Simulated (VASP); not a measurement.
# A slab model of blue phosphorene bilayer, AA, part 2 of 3

Aim: model blue phosphorene bilayer, AA by a slab and find how far its highest filled level lies below the vacuum.

VASP 6.6.1; LDA; plane waves and PAW (P).

So far. Step 2 (Surface relaxation): The run ended after 4 ionic steps, 0.042 eV below its first step, once forces and stress met EDIFFG = -0.02.

**3. Potential and states of the slab**

A static run writes the electrostatic potential without exchange and correlation (LVHAR), which is flat in the vacuum and gives the level to count from. The dipole correction cancels the field that unlike faces would set up across the vacuum.

Contents of INCAR:

```
SYSTEM = P
PREC = Normal
ENCUT = 340
EDIFF = 1E-06
NELM = 120
ISMEAR = -1
SIGMA = 0.05
LREAL = .FALSE.
ALGO = Fast
GGA = CA
NBANDS = 24
LORBIT = 11
LWAVE = .FALSE.
LCHARG = .TRUE.
IDIPOL = 3
LDIPOL = .TRUE.
DIPOL = 0.5 0.5 0.5
LVHAR = .TRUE.
LVACPOTAV = .TRUE.
LELF = .TRUE.
NEDOS = 1500
```

Contents of POSCAR:

```
P
1.0
    3.2183257771      0.0000000000      0.0000000000
   -1.6091628885      2.7871518806      0.0000000000
    0.0000000000      0.0000000000     23.6800000000
P
4
Direct
    0.6666666667      0.3333333333      0.3801812730
    0.3333333333      0.6666666667      0.4323969773
    0.6666666667      0.3333333333      0.5676030227
    0.3333333333      0.6666666667      0.6198187270
```

Contents of KPOINTS:

```
Automatic mesh
0
Gamma
12 12 1
0 0 0
```

PAW data sets: P (LDA family, release 64).

Command:

```
mpirun -np 2 vasp_std
```

What it wrote:

```text
[banner, memory and clock lines left out]
running    2 mpi-ranks, on    1 nodes
 distrk:  each k-point on    2 cores,    1 groups
 distr:  one band on    1 cores,    2 groups

 POSCAR found type information on POSCAR P
 POSCAR found :  1 types and       4 ions
 LDA part: xc-table for (Slater(with rela. corr.)+CA(PZ))
 , standard interpolation
 POSCAR, INCAR and KPOINTS ok, starting setup
 FFT: planning ... GRIDC
 FFT: planning ... GRID_SOFT
 FFT: planning ... GRID
 WAVECAR not read
 entering main loop
       N       E                     dE             d eps       ncg     rms          rms(c)
DAV:   1     0.798190908440E+02    0.79819E+02   -0.54026E+03   912   0.446E+02
DAV:   2    -0.160615356565E+02   -0.95881E+02   -0.91616E+02  1256   0.111E+02
DAV:   3    -0.238934217339E+02   -0.78319E+01   -0.77496E+01  1232   0.336E+01
DAV:   4    -0.240793489350E+02   -0.18593E+00   -0.18585E+00  1296   0.612E+00
DAV:   5    -0.240822161739E+02   -0.28672E-02   -0.28672E-02  1328   0.684E-01    0.108E+01
RMM:   6    -0.238584267425E+02    0.22379E+00   -0.95202E-02   993   0.105E+00    0.641E+00
RMM:   7    -0.237699431208E+02    0.88484E-01   -0.20094E-01  1160   0.154E+00    0.299E-01
RMM:   8    -0.237682874337E+02    0.16557E-02   -0.17379E-02  1088   0.606E-01    0.113E-01
RMM:   9    -0.237686791622E+02   -0.39173E-03   -0.29315E-03  1266   0.254E-01    0.162E-01
RMM:  10    -0.237686265701E+02    0.52592E-04   -0.49904E-04  1269   0.102E-01    0.408E-01
RMM:  11    -0.237688977180E+02   -0.27115E-03   -0.23257E-04  1189   0.596E-02    0.262E-02
RMM:  12    -0.237689269449E+02   -0.29227E-04   -0.52434E-05  1322   0.292E-02    0.169E-02
RMM:  13    -0.237689843658E+02   -0.57421E-04   -0.10489E-05  1171   0.119E-02    0.254E-02
RMM:  14    -0.237690507546E+02   -0.66389E-04   -0.92078E-06  1119   0.816E-03    0.503E-03
RMM:  15    -0.237690661790E+02   -0.15424E-04   -0.22540E-06  1108   0.454E-03    0.393E-03
RMM:  16    -0.237690837522E+02   -0.17573E-04   -0.16253E-06  1048   0.351E-03    0.126E-03
RMM:  17    -0.237690852981E+02   -0.15460E-05   -0.30750E-07   961   0.187E-03    0.912E-04
RMM:  18    -0.237690879786E+02   -0.26805E-05   -0.19212E-07   973   0.141E-03    0.103E-03
RMM:  19    -0.237690880687E+02   -0.90040E-07   -0.15578E-08   696   0.676E-04
|                                                                             |
|           W    W    AA    RRRRR   N    N  II  N    N   GGGG   !!!           |
|           W    W   A  A   R    R  NN   N  II  NN   N  G    G  !!!           |
|           W    W  A    A  R    R  N N  N  II  N N  N  G       !!!           |
|           W WW W  AAAAAA  RRRRR   N  N N  II  N  N N  G  GGG   !            |
|           WW  WW  A    A  R   R   N   NN  II  N   NN  G    G                |
|           W    W  A    A  R    R  N    N  II  N    N   GGGG   !!!           |
|                                                                             |
|     Did not find any points to average over, which means that no vacuum     |
|     field-free region was found. Please increase the size of  your cell     |
|     in the dimension of the dipole correction to obtain accurate            |
|     workfunction values.                                                    |
|                                                                             |

   1 F= -.23769088E+02 E0= -.23769083E+02  d E =-.106859E-04
```

Elapsed: 8.2 s, on 2 MPI ranks of Intel Xeon 6975P-C (Granite Rapids), shared host; peak memory 0.26 GiB.

OUTCAR, selected parts (step 3):

```text
  LATTYP: Found a hexagonal cell.
 ALAT       =     3.2183257771
 C/A-ratio  =     7.3578629511

The static configuration has the point symmetry D_3d.

 Found     19 irreducible k-points:

   k-points           NKPTS =     19   k-points in BZ     NKDIM =     19   number of bands    NBANDS=     24

   dimension x,y,z NGX =    16 NGY =   16 NGZ =  108
   dimension x,y,z NGXF=    32 NGYF=   32 NGZF=  216

   ENCUT  =  340.0 eV  24.99 Ry    5.00 a.u.   4.84  4.84 35.60*2*pi/ulx,y,z

   NELECT =      20.0000    total number of electrons

 E-fermi :  -1.1507

 k-point     1 :       0.0000    0.0000    0.0000
  band No.  band energies     occupation
    ...
      6      -2.2799      2.00000
      7      -2.2799      2.00000
      8      -2.2356      2.00000
      9      -2.2356      2.00000
     10      -1.8230      2.00000
     11       1.7777      0.00000
     12       1.7777      0.00000
     13       1.8014      0.00000
     14       1.8014      0.00000
     15       1.9271      0.00000
    ...

 k-point     2 :       0.0833    0.0000    0.0000
  band No.  band energies     occupation
    ...
      6      -3.2069      2.00000
      7      -3.1449      2.00000
      8      -2.5513      2.00000
      9      -2.5033      2.00000
     10      -1.7631      1.99999
     11       1.4631      0.00000
     12       1.5003      0.00000
     13       2.1219      0.00000
     14       2.1433      0.00000
     15       2.7686      0.00000
    ...

  Total       -0.0344455     -0.0344455     -0.0930054     -0.0000000      0.0000000      0.0000000
  in kB       -0.2598186     -0.2598186     -0.7015306     -0.0000000      0.0000000      0.0000000
  external PRESSURE =      -0.4070559 kB  Pullay stress =       0.0000000 kB

  energy-cutoff  :      340.00
  volume of cell :      212.41
      direct lattice vectors                 reciprocal lattice vectors
     3.218325777  0.000000000  0.000000000     0.310720564  0.179394601  0.000000000
    -1.609162888  2.787151881  0.000000000     0.000000000  0.358789202  0.000000000
     0.000000000  0.000000000 23.680000000     0.000000000  0.000000000  0.042229730

 POSITION                                       TOTAL-FORCE (eV/Angst)
 -----------------------------------------------------------------------------------
      1.60916      0.92905      9.00269        -0.000000     -0.000000     -0.004169
     -0.00000      1.85810     10.23916         0.000000      0.000000      0.019440
      1.60916      0.92905     13.44084        -0.000000     -0.000000     -0.019440
     -0.00000      1.85810     14.67731         0.000000      0.000000      0.004169
 -----------------------------------------------------------------------------------
    total drift:                                0.000000     -0.000000      0.000000

  FREE ENERGIE OF THE ION-ELECTRON SYSTEM (eV)
  ---------------------------------------------------
  free  energy   TOTEN  =       -23.7690880687 eV

  energy  without entropy=      -23.7690773828  energy(sigma->0) =      -23.76908273

 vacuum level on the upper side and lower side of the slab         4.116         4.116

 total charge
# of ion       s       p       d       tot
------------------------------------------
    1        1.098   1.378   0.000   2.475
    2        1.097   1.377   0.000   2.474
    3        1.097   1.377   0.000   2.474
    4        1.098   1.378   0.000   2.475
--------------------------------------------------
tot          4.389   5.509   0.000   9.898

[... 2 parts as in an earlier step ...]

[... 7 further parts left out ...]
```

Numbers from this step:

* electronic cycles: 19
* Fermi energy: -1.151 eV
* vacuum levels: 4.116, 4.116 eV
* ionisation potentials of the upper and lower face: 5.787, 5.787 eV
* electron affinities of the upper and lower face: 4.858, 4.858 eV
* gap on the k-mesh: 0.929 eV
* least direct gap on the k-mesh: 1.721 eV

The density of states has structure finer than the step of the table below, so its rows give means over 1 eV, whole bins alone (the curve runs from -12.0 to 8.85 eV). Peaks (eV: height): total -3.4: 4.05, 2.3: 4.21, 3.6: 3.95, 4.6: 5.55, 5.2: 4.20, 6.9: 5.28, 8.0: 4.06; P s -11.1: 0.684, -9.5: 1.10, -8.9: 0.898, -8.3: 0.644, -7.7: 0.968, -7.1: 1.05, -6.5: 0.715; P p -4.9: 1.28, -4.1: 1.28, -3.3: 1.58, -2.9: 1.31, -1.4: 1.68, 3.6: 1.26, 4.6: 2.11.

Means over bins of 0.077 eV. Table of density of states by energy, zero at the valence-band top; means over each step; values in states/eV/cell:

| energy (eV) | total | P s | P p |
| --- | --- | --- | --- |
| -11 | 0.488 | 0.236 | 0.0443 |
| -10 | 0.697 | 0.292 | 0.0977 |
| -9 | 0.974 | 0.406 | 0.143 |
| -8 | 0.908 | 0.401 | 0.118 |
| -7 | 1.25 | 0.566 | 0.104 |
| -6 | 0.607 | 0.110 | 0.163 |
| -5 | 1.81 | 0.110 | 0.636 |
| -4 | 2.04 | 0.184 | 0.717 |
| -3 | 2.42 | 0.126 | 1.02 |
| -2 | 2.23 | 0.129 | 0.906 |
| -1 | 2.31 | 0.120 | 0.988 |
| 0 | 0.764 | 0.0399 | 0.331 |
| 1 | 0.511 | 0.0370 | 0.117 |
| 2 | 2.36 | 0.148 | 0.661 |
| 3 | 2.29 | 0.100 | 0.725 |
| 4 | 3.08 | 0.143 | 1.04 |
| 5 | 3.70 | 0.121 | 1.16 |
| 6 | 2.26 | 0.0640 | 0.387 |
| 7 | 3.32 | 0.0471 | 0.351 |
| 8 | 3.12 | 0.0371 | 0.189 |

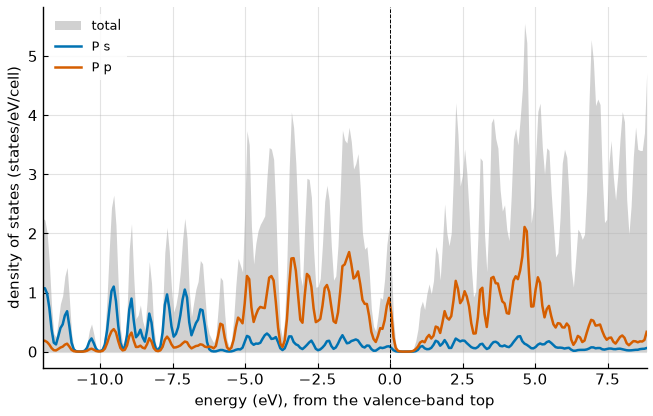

Density of states, plotted against energy.

The planar average of the electrostatic potential oscillates, so the rows of the table below give means over windows of 1 Å about each position, cut where the curve ends. Its maxima inside the range that stand out by 2 % of the span (Å: eV): 9.6: -10.8, 11.8: 4.30, 14.0: -10.8. Its minima: 9.1: -15.4, 10.2: -15.5, 13.5: -15.5, 14.6: -15.4.

Zero at the Fermi level. Table of planar average of the electrostatic potential by height; means over each step:

```
height (Å)  planar average of the electrostatic potential (eV)
         0                                                5.27
         1                                                5.27
         2                                                5.27
         3                                                5.27
         4                                                5.27
         5                                                5.27
         6                                                5.25
         7                                                5.02
         8                                                1.26
         9                                               -12.9
        10                                               -13.3
        11                                               -2.07
        12                                                3.72
        13                                               -7.60
        14                                               -12.9
        15                                               -9.54
        16                                                3.64
        17                                                5.17
        18                                                5.26
        19                                                5.27
        20                                                5.27
        21                                                5.27
        22                                                5.27
        23                                                5.27
```

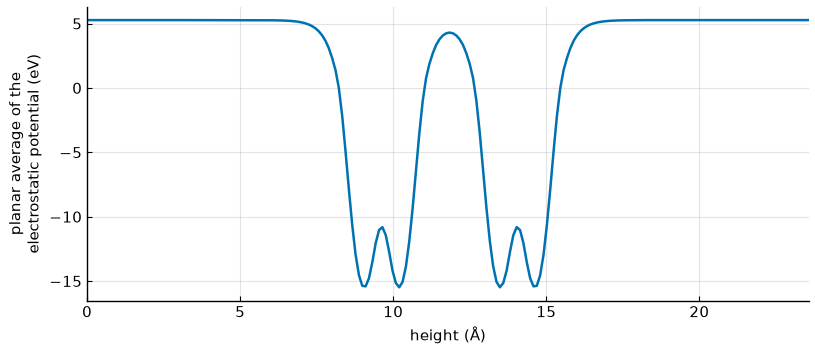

Planar average of the electrostatic potential against height.

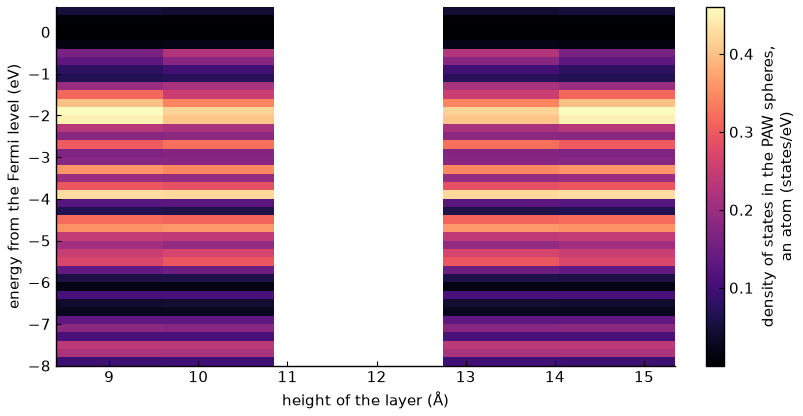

Density of states in the PAW spheres, an atom over height of the layer and energy from the Fermi level.

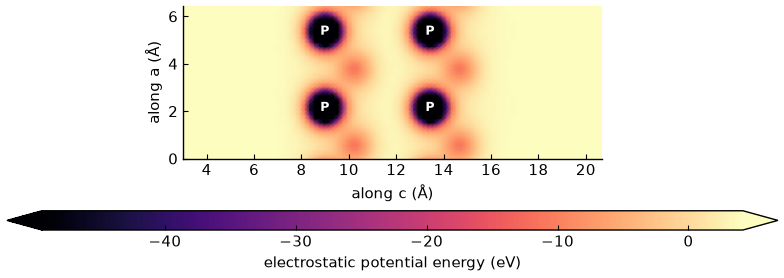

Electrostatic potential energy in the ca plane at fractional y = 0.333, with atoms of P within 0.2 Å of it. With pseudopotentials it is smooth inside the atoms' cores, unlike the true potential. The far vacuum is left out of the map.

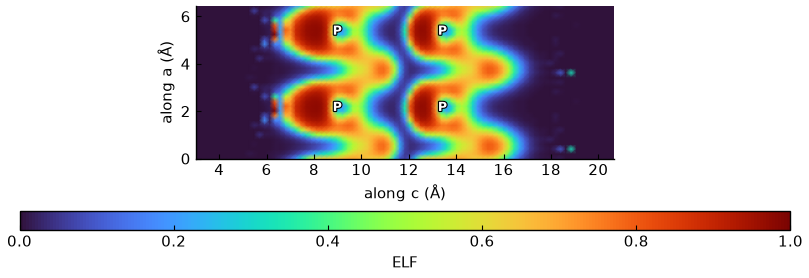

ELF in the ca plane at fractional y = 0.333, with atoms of P within 0.2 Å of it. It is the smooth field of the valence electrons, not physical close to the nuclei. The far vacuum is left out of the map.

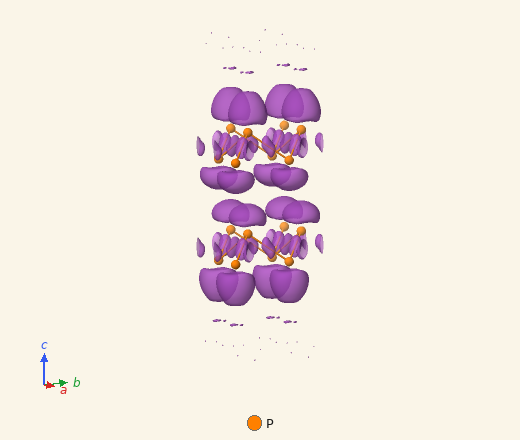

Surface of ELF = 0.85. 2×2×1 cells are drawn.

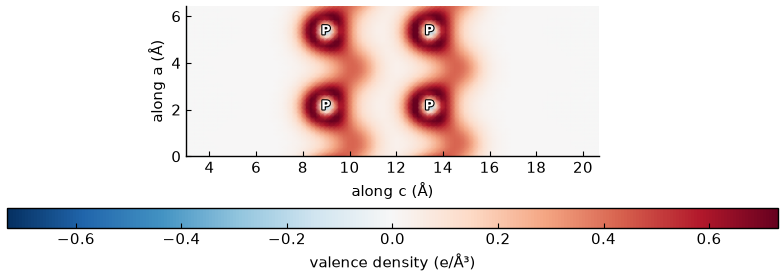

Valence density in the ca plane at fractional y = 0.333, with atoms of P within 0.2 Å of it. It is the smooth field of the valence electrons, not physical close to the nuclei. The far vacuum is left out of the map.

The map of layer states is cut here 0.5 eV above the Fermi level, so it leaves out the states above that.

The vacuum level lies 5.79 eV above the highest filled level at the upper face; both faces agree, as the slab has next to no dipole.

The program found no field-free point at its default tolerance, but its printed level agrees with the flat part of the planar average.

**4. The slab in a field, field -0.1**

A field across the slab, with the atoms held, gives the electronic response: the dipole changes linearly with the field, and the energy has a linear term from the slab's own dipole and a quadratic one from its polarisability.

Contents of INCAR:

```
SYSTEM = P
PREC = Normal
ENCUT = 340
EDIFF = 1E-06
NELM = 120
ISMEAR = -1
SIGMA = 0.05
LREAL = .FALSE.
ALGO = Fast
GGA = CA
NBANDS = 16
LORBIT = 11
LWAVE = .FALSE.
LCHARG = .FALSE.
KPAR = 2
IDIPOL = 3
LDIPOL = .TRUE.
DIPOL = 0.5 0.5 0.5
EFIELD = -0.1
LVHAR = .TRUE.
```

POSCAR is that of step 3.

KPOINTS is that of step 3.

Command:

```
mpirun -np 2 vasp_std
```

What it wrote:

```text
[... set-up lines as in an earlier step ...]
 entering main loop
       N       E                     dE             d eps       ncg     rms          rms(c)
DAV:   1     0.101017916564E+03    0.10102E+03   -0.57811E+03   608   0.671E+02
DAV:   2    -0.142677603594E+02   -0.11529E+03   -0.10974E+03   864   0.149E+02
DAV:   3    -0.238732610416E+02   -0.96055E+01   -0.95618E+01   752   0.523E+01
DAV:   4    -0.240919714832E+02   -0.21871E+00   -0.21837E+00  1000   0.939E+00
DAV:   5    -0.240955119822E+02   -0.35405E-02   -0.35397E-02   800   0.108E+00    0.108E+01
RMM:   6    -0.238601208301E+02    0.23539E+00   -0.15366E-01   645   0.178E+00    0.641E+00
RMM:   7    -0.237705170152E+02    0.89604E-01   -0.29312E-01   676   0.251E+00    0.308E-01
RMM:   8    -0.237709625664E+02   -0.44555E-03   -0.29496E-02   758   0.111E+00    0.242E-01
RMM:   9    -0.237704476780E+02    0.51489E-03   -0.54964E-03   791   0.495E-01    0.108E-01
RMM:  10    -0.237706611726E+02   -0.21349E-03   -0.11060E-03   897   0.211E-01    0.678E-02
RMM:  11    -0.237708412827E+02   -0.18011E-03   -0.13742E-04   805   0.693E-02    0.557E-02
RMM:  12    -0.237708330231E+02    0.82596E-05   -0.31525E-05   820   0.315E-02    0.567E-03
RMM:  13    -0.237708885506E+02   -0.55528E-04   -0.14214E-05   753   0.180E-02    0.144E-02
RMM:  14    -0.237709427412E+02   -0.54191E-04   -0.10163E-05   672   0.119E-02    0.571E-03
RMM:  15    -0.237709651070E+02   -0.22366E-04   -0.28852E-06   596   0.684E-03    0.291E-03
RMM:  16    -0.237709736628E+02   -0.85557E-05   -0.91564E-07   538   0.415E-03    0.798E-04
RMM:  17    -0.237709769043E+02   -0.32416E-05   -0.33010E-07   421   0.254E-03    0.464E-04
RMM:  18    -0.237709782834E+02   -0.13791E-05   -0.76375E-08   285   0.173E-03    0.200E-04
RMM:  19    -0.237709792231E+02   -0.93962E-06   -0.51409E-08   273   0.156E-03
   1 F= -.23770979E+02 E0= -.23770974E+02  d E =-.109083E-04
```

Run time: 5.4 s. Hardware: 2 MPI ranks; peak memory 0.28 GiB.

OUTCAR, selected parts (step 4):

```text
The static configuration has the point symmetry D_3d.

 Found     19 irreducible k-points:

   NELECT =      20.0000    total number of electrons

 dipolmoment           0.000000      0.000000     -0.037755 electrons x Angstroem

 E-fermi :  -1.1516

 k-point     1 :       0.0000    0.0000    0.0000
  band No.  band energies     occupation
    ...
      6      -2.2965      2.00000
      7      -2.2965      2.00000
      8      -2.2200      2.00000
      9      -2.2200      2.00000
     10      -1.8228      2.00000
     11       1.7555      0.00000
     12       1.7555      0.00000
     13       1.8226      0.00000
     14       1.8226      0.00000
     15       1.9038      0.00000
    ...

 k-point     2 :       0.0833    0.0000    0.0000
  band No.  band energies     occupation
    ...
      6      -3.2205      2.00000
      7      -3.1323      2.00000
      8      -2.5671      2.00000
      9      -2.4885      2.00000
     10      -1.7629      1.99999
     11       1.4445      0.00000
     12       1.5178      0.00000
     13       2.0989      0.00000
     14       2.1653      0.00000
     15       2.7484      0.00000
    ...

  Total       -0.0334944     -0.0334944     -0.0965745     -0.0000000     -0.0000000      0.0000000
  in kB       -0.2526447     -0.2526447     -0.7284515     -0.0000000     -0.0000000      0.0000000
  external PRESSURE =      -0.4112470 kB  Pullay stress =       0.0000000 kB

 POSITION                                       TOTAL-FORCE (eV/Angst)
 -----------------------------------------------------------------------------------
      1.60916      0.92905      9.00269        -0.000000      0.000000     -0.004789
     -0.00000      1.85810     10.23916        -0.000000      0.000000      0.019860
      1.60916      0.92905     13.44084         0.000000      0.000000     -0.019572
     -0.00000      1.85810     14.67731         0.000000      0.000000      0.004501
 -----------------------------------------------------------------------------------
    total drift:                               -0.000000      0.000000      0.000253

  FREE ENERGIE OF THE ION-ELECTRON SYSTEM (eV)
  ---------------------------------------------------
  free  energy   TOTEN  =       -23.7709792231 eV

  energy  without entropy=      -23.7709683148  energy(sigma->0) =      -23.77097377

 vacuum level on the upper side and lower side of the slab         4.876         3.359

 total charge
# of ion       s       p       d       tot
------------------------------------------
    1        1.097   1.379   0.000   2.476
    2        1.097   1.376   0.000   2.473
    3        1.096   1.378   0.000   2.474
    4        1.098   1.377   0.000   2.475
--------------------------------------------------
tot          4.389   5.509   0.000   9.898

[... 8 parts as in an earlier step ...]

[... 5 further parts left out ...]
```

Numbers from this step:

```
Fermi energy                   : -1.152 eV
dipole moment                  : 0, 0, -0.03775 e·Å
gap on the k-mesh              : 0.9269 eV
least direct gap on the k-mesh : 1.716 eV
```

The planar average of the electrostatic potential oscillates, so the rows of the table below give means over windows of 1 Å about each position, cut where the curve ends. Its maxima inside the range that stand out by 2 % of the span (Å: eV): 6.5: 5.07, 9.6: -10.8, 11.8: 4.30, 14.0: -10.8, 23.2: 6.03. Its minima: 0.4: 4.51, 9.1: -15.4, 10.2: -15.5, 13.5: -15.5, 14.6: -15.4.

Zero at the Fermi level. The planar average of the electrostatic potential by height; means over each step:

```
height (Å)  planar average of the electrostatic potential (eV)
         0                                                4.75
         1                                                4.57
         2                                                4.67
         3                                                4.77
         4                                                4.87
         5                                                4.97
         6                                                5.05
         7                                                4.91
         8                                                1.21
         9                                               -12.9
        10                                               -13.3
        11                                               -2.10
        12                                                3.73
        13                                               -7.58
        14                                               -12.9
        15                                               -9.50
        16                                                3.70
        17                                                5.31
        18                                                5.50
        19                                                5.60
        20                                                5.70
        21                                                5.80
        22                                                5.90
        23                                                5.97
```

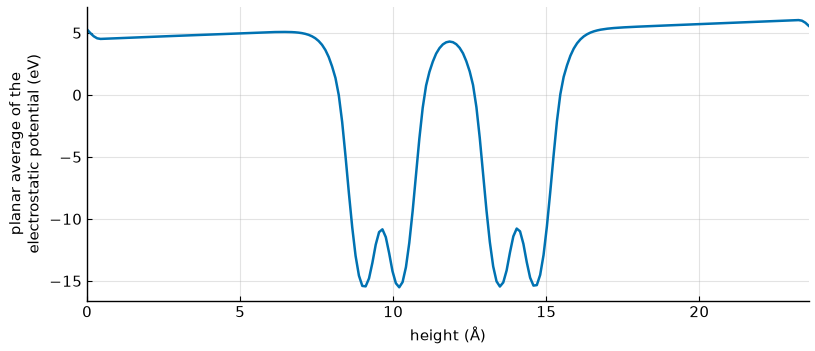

Planar average of the electrostatic potential against height.

VASP counts the dipole in electrons times Å, so a positive number points the physical dipole along −c. A positive EFIELD is likewise a physical field along −c.

Energy at zero smearing: -23.77097 eV.

(Continued in part 3 of 3.)

[Lines on the potential files, build, host, timing and source positions are cut from VASP's logs without a mark.]

[Logs are printed without paths, hosts, clocks, repeated set-up lines and the standing remarks that a program may print on its own settings, such as how far it seeks lower states.]

[Hosts, paths, dates, database ids (printed as entryN), source tags and the programs' standing remarks are cut or masked in the printed files.]

[Runs that stopped without an error message from VASP are left out.]

[In band tables of VASP the shares of atoms and orbitals are scaled to a sum of 1 inside the atoms' spheres.]
